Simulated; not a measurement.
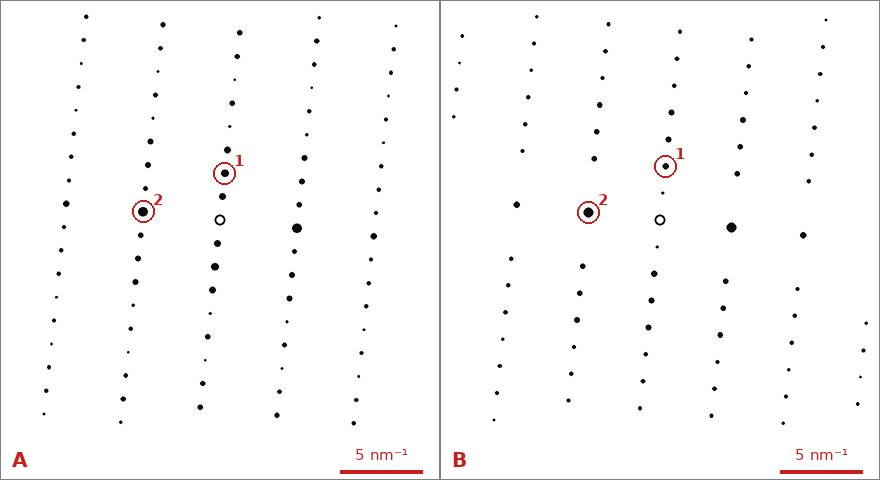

Kinematic electron diffraction patterns (300 kV, B = 0.5 Å², same scale) along [110] of the run's own cell, for the start and the end of one relaxation of Cd2As2F with DFT, PAW plane waves, pbe. k mesh 6×6×4. The start is a generated model structure, and the relaxation ends in the nearest stationary point of its symmetry, not necessarily the ground state. Spot 1 is 0 0 -2 and spot 2 is -1 1 0 in both.

Start structure:

```yaml
crystal:
  lattice:
    - [2.10843, 3.65190, 0.00000]
    - [-2.10843, 3.65190, 0.00000]
    - [0.00000, 0.00000, 6.93213]
  atoms:
    - { symbol: Cd, position: [0.33330, 0.33340, 0.63690] }
    - { symbol: Cd, position: [0.66670, 0.66660, 0.36310] }
    - { symbol: F, position: [0.00000, 0.00000, 0.00000] }
    - { symbol: As, position: [0.33330, 0.33340, 0.24050] }
    - { symbol: As, position: [0.66670, 0.66660, 0.75950] }
```

**Which pattern belongs to the start structure, and which to the relaxed one?**

A is the start: its cell gives d(1) = 3.466 Å, d(2) = 2.108 Å and an angle of 90.0°. B is the relaxed structure, with d(1) = 3.014 Å (-13.0 %), d(2) = 2.264 Å (+7.4 %) and 90.0°.

**Name reflections whose intensity changes strongly on relaxation.**

1 -1 1 fades out of sight; 0 0 1 goes from 23 to 0.23 % of the strongest spot; 0 0 4 goes from 0.41 to 15 % of the strongest spot; 1 -1 -4 goes from 0.29 to 9.9 % of the strongest spot.

**Summarise the relaxation behind the change.**

The volume changed by +0.3 % to 21.41 Å³ an atom; with the mean shift removed, the atoms moved by up to 0.99 Å relative to the cell; the space group stayed P-3m1 (No. 164); the free energy fell by 250 meV an atom. Relaxed cell: a = 4.528 Å, b = 4.528 Å, c = 6.029 Å, α = 90.00°, β = 90.00°, γ = 60.00°.

Cost: the run behind this (5 atoms in its input) took 3.1 min of wall time on 2 threads of AMD EPYC 7571, with a peak memory of 0.54 GiB. Command: `dft run input.yaml --threads 2 --pin off --max-ram 2560MiB --backend cpu --events-out ev --progress --plain --runs-dir out`. The host was shared, so the time is rough. The program was a development build.
